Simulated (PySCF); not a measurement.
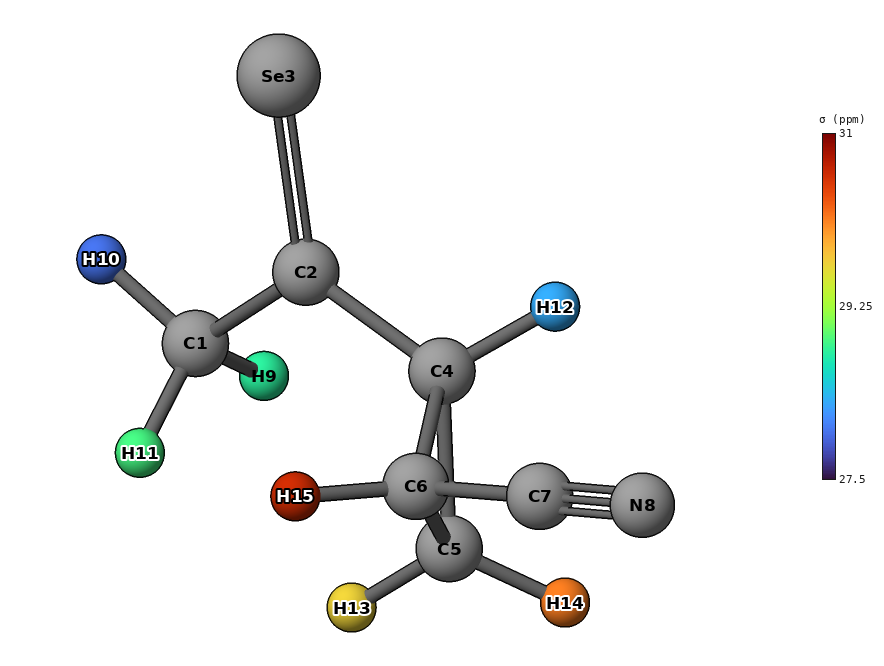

Atoms are coloured by their isotropic NMR shieldings (H only, the others grey). Geometry: an image of a reaction path computed with GFN2-xTB, not a minimum. Level of theory: GIAO PBE0/pcSseg-1 NMR shielding, non-relativistic, gas phase (PySCF 2.14.0).

List the isotropic NMR shieldings of the H atoms.

```json
{"atom": "H9", "σ (ppm)": "28.79"}
{"atom": "H10", "σ (ppm)": "27.98"}
{"atom": "H11", "σ (ppm)": "28.90"}
{"atom": "H12", "σ (ppm)": "28.28"}
{"atom": "H13", "σ (ppm)": "29.68"}
{"atom": "H14", "σ (ppm)": "30.14"}
{"atom": "H15", "σ (ppm)": "30.59"}
```

Timing: the PBE0/pcSseg-1 NMR shielding run behind this (15 atoms in its input) took 62 s of wall time on one thread (processor not recorded).
